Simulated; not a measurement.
Geometry relaxation, with input and output: GeH3SCl3 (part 1 of 2)

System: GeH3SCl3.
Method: RKS r2SCAN-D4/def2-SVP.

It belongs to a series of runs on one base structure; here: end point A relaxed. Figures and captions count atoms from 1; the log counts them from 0 in places.

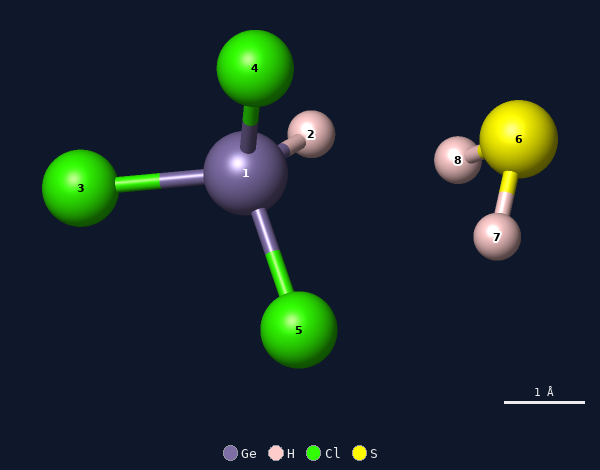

**Figure 1.** The starting structure (ball-and-stick view, seen at a tilt; atoms are numbered from 1 in the order of the input). Sticks mark near contacts. Bond lengths as drawn: Cl–Ge 2.14 to 2.16 Å, Ge–H 1.54 Å and H–S 1.35 to 1.38 Å.

**Input**
```yaml
crystal:
  periodic: [false, false, false]
  atoms:
    - { symbol: Ge, position_ang: [0.162322, 0.086606, -0.154467] }
    - { symbol: H, position_ang: [-0.083482, 0.083697, 1.366941] }
    - { symbol: Cl, position_ang: [2.25981, -0.047429, -0.585148] }
    - { symbol: Cl, position_ang: [-0.580064, 1.846405, -1.115442] }
    - { symbol: Cl, position_ang: [-0.756451, -1.656321, -1.032928] }
    - { symbol: S, position_ang: [-2.902687, 0.102252, 1.446184] }
    - { symbol: H, position_ang: [-2.907026, -0.866174, 0.504399] }
    - { symbol: H, position_ang: [-1.762222, -0.421835, 2.02006] }
basis:
  gaussian: { orbitals: def2-SVP }
hamiltonian:
  xc: r2scan
  dispersion: d4
relax:
  f_tol: 0.03
  max_steps: 50
```

Machine: 4 threads of Intel Xeon @ 2.50GHz (Skylake/Cascade Lake), 12 GiB of memory available, shared host.

Run as:
```bash
dft run input.yaml --threads 4 --pin off --max-ram 5120MiB --backend cpu --events-out ev --progress --plain --runs-dir out
```

**What the program printed**
```
The last accepted step is kept in [file] (removed where the run ends without a failure and the disk answers)
Engine: dft, x86_64-unknown-linux-gnu
Functional definition: r2SCAN
  parameter k0 = 0.174
  parameter k1 = 0.065
  parameter a1 = 4.9479
  exchange = r2scan_x(k0 = k0, k1 = k1, a1 = a1)
  correlation = r2scan_c
1315 factors; their error is unknown
mean field evaluation 1: about -104947.4875 eV, gradient 2.3e1 eV
mean field evaluation 2: about -104946.7345 eV, gradient 3.2e1 eV
mean field evaluation 4: about -104948.4474 eV, gradient 7.5e-1 eV
mean field evaluation 8: about -104948.3571 eV, gradient 6.9e-2 eV
mean field evaluation 16: about -104948.3571 eV, gradient 1.9e-5 eV
mean field -104948.35708493 eV, -3856.7809863198 hartree, gradient 1.9e-5 eV, S^2 0.000000; 0 other end points of the search recorded, 0 dependent functions left out
the calculation of the forces begins
reference -104948.35709275 eV, -3856.7809866073 hartree; 51, 51 occupied and 68, 68 virtual orbitals, 1315 factors
relax step   1: F+E_penalty+E_count = -104948.42950550 eV  Δ(F+E_penalty+E_count) = +0.000e0 eV  max|allowed force component| = 8.599e-1 eV/Å  Δτ_max = 0.0000 Å  (26 SCF iters, accepted)
these checks for a lower state are left out or cut short: starts, cluster_reference, orbital_swaps, neighbouring_geometries, increment
1315 factors; their error is unknown
mean field -104948.46753079 eV, -3856.7850451302 hartree, gradient 2.4e-5 eV, S^2 0.000000; 0 other end points of the search recorded, 0 dependent functions left out
[... from here on the field's lines of each further geometry are left out, up to the last ...]
relax step   2: F+E_penalty+E_count = -104948.53835316 eV  Δ(F+E_penalty+E_count) = -1.088e-1 eV  max|allowed force component| = 3.580e-1 eV/Å  Δτ_max = 0.1948 Å  (27 SCF iters, accepted)
relax step   3: F+E_penalty+E_count = -104948.55470076 eV  Δ(F+E_penalty+E_count) = -1.635e-2 eV  max|allowed force component| = 2.073e-1 eV/Å  Δτ_max = 0.0845 Å  (27 SCF iters, accepted)
relax step   4: F+E_penalty+E_count = -104948.58214573 eV  Δ(F+E_penalty+E_count) = -2.744e-2 eV  max|allowed force component| = 2.166e-1 eV/Å  Δτ_max = 0.2000 Å  (28 SCF iters, accepted)
relax step   5: F+E_penalty+E_count = -104948.60240485 eV  Δ(F+E_penalty+E_count) = -2.026e-2 eV  max|allowed force component| = 9.667e-2 eV/Å  Δτ_max = 0.2000 Å  (28 SCF iters, accepted)
relax step   6: F+E_penalty+E_count = -104948.61111786 eV  Δ(F+E_penalty+E_count) = -8.713e-3 eV  max|allowed force component| = 4.016e-1 eV/Å  Δτ_max = 0.2000 Å  (28 SCF iters, accepted)
relax step   7: F+E_penalty+E_count = -104948.62364964 eV  Δ(F+E_penalty+E_count) = -1.253e-2 eV  max|allowed force component| = 6.194e-2 eV/Å  Δτ_max = 0.1998 Å  (27 SCF iters, accepted)
relax step   8: F+E_penalty+E_count = -104948.59746628 eV  Δ(F+E_penalty+E_count) = +2.618e-2 eV  max|allowed force component| = 1.221e0 eV/Å  Δτ_max = 0.1949 Å  (28 SCF iters, rejected (line search))
relax step   9: F+E_penalty+E_count = -104948.62709760 eV  Δ(F+E_penalty+E_count) = -3.448e-3 eV  max|allowed force component| = 5.357e-2 eV/Å  Δτ_max = 0.0855 Å  (28 SCF iters, accepted)
relax step  10: F+E_penalty+E_count = -104948.62980790 eV  Δ(F+E_penalty+E_count) = -2.710e-3 eV  max|allowed force component| = 3.005e-1 eV/Å  Δτ_max = 0.0967 Å  (28 SCF iters, accepted)
relax step  11: F+E_penalty+E_count = -104948.63341562 eV  Δ(F+E_penalty+E_count) = -3.608e-3 eV  max|allowed force component| = 2.495e-1 eV/Å  Δτ_max = 0.0702 Å  (28 SCF iters, accepted)
relax step  12: F+E_penalty+E_count = -104948.63607937 eV  Δ(F+E_penalty+E_count) = -2.664e-3 eV  max|allowed force component| = 1.122e-1 eV/Å  Δτ_max = 0.0752 Å  (28 SCF iters, accepted)
relax step  13: F+E_penalty+E_count = -104948.63909964 eV  Δ(F+E_penalty+E_count) = -3.020e-3 eV  max|allowed force component| = 7.370e-2 eV/Å  Δτ_max = 0.1196 Å  (27 SCF iters, accepted)
relax step  14: F+E_penalty+E_count = -104948.64354839 eV  Δ(F+E_penalty+E_count) = -4.449e-3 eV  max|allowed force component| = 1.414e-1 eV/Å  Δτ_max = 0.1357 Å  (27 SCF iters, accepted)
relax step  15: F+E_penalty+E_count = -104948.64047179 eV  Δ(F+E_penalty+E_count) = +3.077e-3 eV  max|allowed force component| = 4.364e-1 eV/Å  Δτ_max = 0.1311 Å  (28 SCF iters, rejected (line search))
relax step  16: F+E_penalty+E_count = -104948.64578271 eV  Δ(F+E_penalty+E_count) = -2.234e-3 eV  max|allowed force component| = 5.938e-2 eV/Å  Δτ_max = 0.0656 Å  (27 SCF iters, accepted)
relax step  17: F+E_penalty+E_count = -104948.64653270 eV  Δ(F+E_penalty+E_count) = -7.500e-4 eV  max|allowed force component| = 2.059e-1 eV/Å  Δτ_max = 0.0990 Å  (28 SCF iters, accepted)
relax step  18: F+E_penalty+E_count = -104948.64816543 eV  Δ(F+E_penalty+E_count) = -1.633e-3 eV  max|allowed force component| = 8.076e-2 eV/Å  Δτ_max = 0.0237 Å  (28 SCF iters, accepted)
relax step  19: F+E_penalty+E_count = -104948.65046798 eV  Δ(F+E_penalty+E_count) = -2.303e-3 eV  max|allowed force component| = 1.156e-2 eV/Å  Δτ_max = 0.0849 Å  (28 SCF iters, accepted)
relax step  20: F+E_penalty+E_count = -104948.64325105 eV  Δ(F+E_penalty+E_count) = +7.217e-3 eV  max|allowed force component| = 5.499e-1 eV/Å  Δτ_max = 0.1958 Å  (28 SCF iters, rejected (line search))
relax step  21: F+E_penalty+E_count = -104948.65150880 eV  Δ(F+E_penalty+E_count) = -1.041e-3 eV  max|allowed force component| = 1.431e-1 eV/Å  Δτ_max = 0.0955 Å  (27 SCF iters, accepted)
relax step  22: F+E_penalty+E_count = -104948.65162810 eV  Δ(F+E_penalty+E_count) = -1.193e-4 eV  max|allowed force component| = 1.990e-1 eV/Å  Δτ_max = 0.0976 Å  (27 SCF iters, accepted)
relax step  23: F+E_penalty+E_count = -104948.65387356 eV  Δ(F+E_penalty+E_count) = -2.245e-3 eV  max|allowed force component| = 1.004e-1 eV/Å  Δτ_max = 0.0227 Å  (27 SCF iters, accepted)
relax step  24: F+E_penalty+E_count = -104948.65524234 eV  Δ(F+E_penalty+E_count) = -1.369e-3 eV  max|allowed force component| = 2.744e-2 eV/Å  Δτ_max = 0.0618 Å  (27 SCF iters, accepted)
relax step  25: F+E_penalty+E_count = -104948.65532463 eV  Δ(F+E_penalty+E_count) = -8.229e-5 eV  max|allowed force component| = 1.740e-1 eV/Å  Δτ_max = 0.1024 Å  (28 SCF iters, accepted)
relax step  26: F+E_penalty+E_count = -104948.65608225 eV  Δ(F+E_penalty+E_count) = -7.576e-4 eV  max|allowed force component| = 1.016e-1 eV/Å  Δτ_max = 0.0371 Å  (27 SCF iters, accepted)
relax step  27: F+E_penalty+E_count = -104948.65685383 eV  Δ(F+E_penalty+E_count) = -7.716e-4 eV  max|allowed force component| = 8.562e-3 eV/Å  Δτ_max = 0.0281 Å  (27 SCF iters, accepted)
relax step  28: F+E_penalty+E_count = -104948.65705159 eV  Δ(F+E_penalty+E_count) = -1.978e-4 eV  max|allowed force component| = 3.296e-2 eV/Å  Δτ_max = 0.0392 Å  (27 SCF iters, accepted)
the calculation of the forces begins
reference -104948.58664923 eV, -3856.7894226523 hartree; 51, 51 occupied and 68, 68 virtual orbitals, 1315 factors
relax step  29: F+E_penalty+E_count = -104948.65718422 eV  Δ(F+E_penalty+E_count) = -1.326e-4 eV  max|allowed force component| = 2.754e-2 eV/Å  Δτ_max = 0.0239 Å  (28 SCF iters, accepted)
1315 factors; their error is unknown
mean field evaluation 224: about -104948.5866 eV, gradient 7.8e-3 eV
```

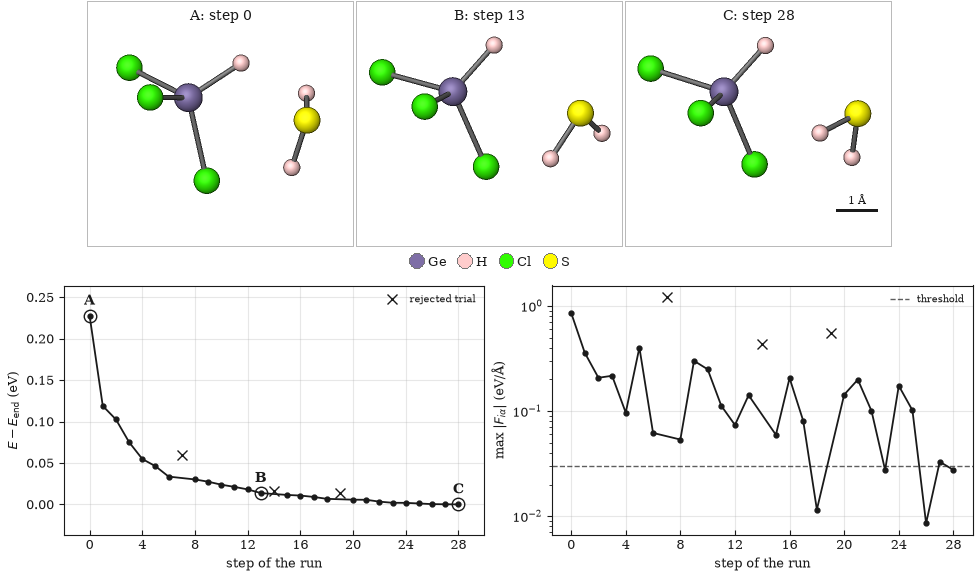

**Figure 2.** Frames of the relaxation (ball-and-stick view, seen at a tilt) above the curves, on which the letters mark them (the first geometry is step 0 here and step 1 in the log).

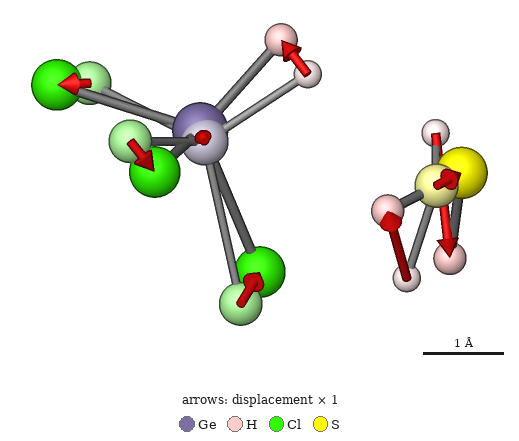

**Figure 3.** Start (faint) and end (solid) with the displacements as red arrows, at true length (ball-and-stick view, seen at a tilt). The two geometries are laid on each other by the best rigid fit. Over 28 geometry steps the energy falls by 0.228 eV. The largest force component goes from 0.86 to 0.028 eV/Å. The line search rejected the trial steps at points 7, 14, 19 (counted from 0) and went back. The largest move after the best rigid fit is that of H8, 1.58 Å. By element the largest moves are H 1.58 Å, Cl 0.74 Å, S 0.48 Å, Ge 0.25 Å. Distances before and after: S6–H8 1.380 → 1.351 Å, Ge1–H2 1.541 → 1.518 Å, Ge1–Cl4 2.138 → 2.149 Å, Ge1–Cl5 2.157 → 2.150 Å. Among the angles that change: H2–Ge1–Cl5 109.4° → 112.0°. (Atoms are counted from 1 in the order of the input.)

```
mean field -104948.58664103 eV, -3856.7894223507 hartree, gradient 2.4e-5 eV, S^2 0.000000; 1 other end points of the search recorded, 0 dependent functions left out
the calculation of the forces begins
reference -104948.58664923 eV, -3856.7894226523 hartree; 51, 51 occupied and 68, 68 virtual orbitals, 1315 factors
Total energy: -104948.65719242 eV, -3856.7920150667 hartree
Atom 0 at     0.379775     0.036996    -0.119862 Å, force    -0.005343    -0.012309    -0.016750 eV/Å
Atom 1 at     0.441815     0.473300     1.332890 Å, force    -0.001477     0.002347     0.009083 eV/Å
Atom 2 at     2.318046     0.177395    -1.028836 Å, force    -0.001496    -0.001644     0.002217 eV/Å
Atom 3 at    -0.948459     1.267783    -1.276695 Å, force     0.002017    -0.005641     0.004183 eV/Å
Atom 4 at    -0.264239    -2.004381    -0.321135 Å, force     0.005632     0.016600     0.001496 eV/Å
Atom 5 at    -2.747610    -0.049325     1.866539 Å, force    -0.000886    -0.013382    -0.027536 eV/Å
Atom 6 at    -3.087903     0.505283     0.682161 Å, force     0.005460    -0.011615     0.020273 eV/Å
Atom 7 at    -2.661224    -1.279851     1.314538 Å, force    -0.003906     0.025643     0.007036 eV/Å
Dipole moment:    -0.093468     0.005268     0.138275 e Å
```

**Trajectory as extended XYZ (Å, eV, eV/Å), 26 of the 29 frames kept, from step=1 to step=29**
```
8
Properties=species:S:1:pos:R:3:forces:R:3 step=1 energy=-104948.42950
Ge    0.1623    0.0866   -0.1545    0.0838   0.0293   0.1740
H    -0.0835    0.0837    1.3669    0.3578   0.0731  -0.4405
Cl    2.2598   -0.0474   -0.5851    0.0192   0.0007   0.0121
Cl   -0.5801    1.8464   -1.1154    0.0266  -0.0636   0.0197
Cl   -0.7565   -1.6563   -1.0329    0.0213   0.0514   0.0061
S    -2.9027    0.1023    1.4462    0.3733  -0.2573   0.3876
H    -2.9070   -0.8662    0.5044   -0.0221  -0.0156   0.0231
H    -1.7622   -0.4218    2.0201   -0.8599   0.1819  -0.1821
8
Properties=species:S:1:pos:R:3:forces:R:3 step=2 energy=-104948.53835
Ge    0.2293    0.0955   -0.1995    0.0274  -0.0226   0.0442
H     0.0598    0.1154    1.3137    0.0020   0.0329  -0.0672
Cl    2.3241   -0.0452   -0.6197    0.0637   0.0003  -0.0875
Cl   -0.5465    1.8460   -1.1437    0.0231  -0.0307  -0.0061
Cl   -0.7210   -1.6417   -1.0534    0.0291   0.0793   0.0408
S    -3.0294    0.0747    1.5086    0.2772  -0.2120   0.0496
H    -2.9556   -0.8606    0.5318   -0.0645   0.0678   0.0463
H    -1.9305   -0.4568    2.1118   -0.3580   0.0851  -0.0200
8
Properties=species:S:1:pos:R:3:forces:R:3 step=3 energy=-104948.55470
Ge    0.2588    0.1007   -0.2167    0.0179  -0.0389   0.0053
H     0.1054    0.1290    1.2938   -0.0613   0.0255   0.0267
Cl    2.3519   -0.0431   -0.6409    0.0669  -0.0003  -0.1040
Cl   -0.5257    1.8472   -1.1588    0.0178  -0.0125  -0.0143
Cl   -0.7025   -1.6342   -1.0609    0.0266   0.0770   0.0475
S    -3.0755    0.0651    1.5323    0.2043  -0.1815  -0.0617
H    -2.9819   -0.8602    0.5457   -0.0651   0.0942   0.0678
H    -2.0003   -0.4772    2.1550   -0.2073   0.0365   0.0327
8
Properties=species:S:1:pos:R:3:forces:R:3 step=4 energy=-104948.58215
Ge    0.3056    0.1188   -0.2294    0.0102  -0.0053  -0.0238
H     0.1312    0.1686    1.2803    0.0101   0.0317  -0.0020
Cl    2.3880   -0.0438   -0.7154   -0.0077  -0.0060  -0.0045
Cl   -0.4704    1.8525   -1.2026   -0.0046   0.0204   0.0029
Cl   -0.6832   -1.6100   -1.0433   -0.0001  -0.0083   0.0171
S    -3.1015    0.0603    1.5390    0.2101  -0.0791   0.0818
H    -2.9992   -0.8566    0.5516   -0.0015  -0.0005   0.0177
H    -2.1403   -0.5626    2.2695   -0.2166   0.0470  -0.0891
8
Properties=species:S:1:pos:R:3:forces:R:3 step=5 energy=-104948.60240
Ge    0.3187    0.1420   -0.2449    0.0081  -0.0317   0.0667
H     0.1582    0.2360    1.2644    0.0077   0.0156  -0.0118
Cl    2.3937   -0.0612   -0.7454    0.0179   0.0044  -0.0194
Cl   -0.4431    1.8674   -1.2433   -0.0235   0.0191  -0.0291
Cl   -0.6841   -1.6033   -1.0068   -0.0067   0.0035  -0.0069
S    -3.0417    0.0817    1.5333    0.0967  -0.0663   0.0161
H    -2.9943   -0.8458    0.5513   -0.0164   0.0273   0.0052
H    -2.2772   -0.6896    2.3410   -0.0838   0.0280  -0.0208
```

Cost: the r2SCAN-D4/def2-SVP relaxation behind this (8 atoms in its input) took 82 s on 4 threads of Intel Xeon Platinum 8259CL (Skylake/Cascade Lake). The machine was shared, so the time is rough. The program was a development build.
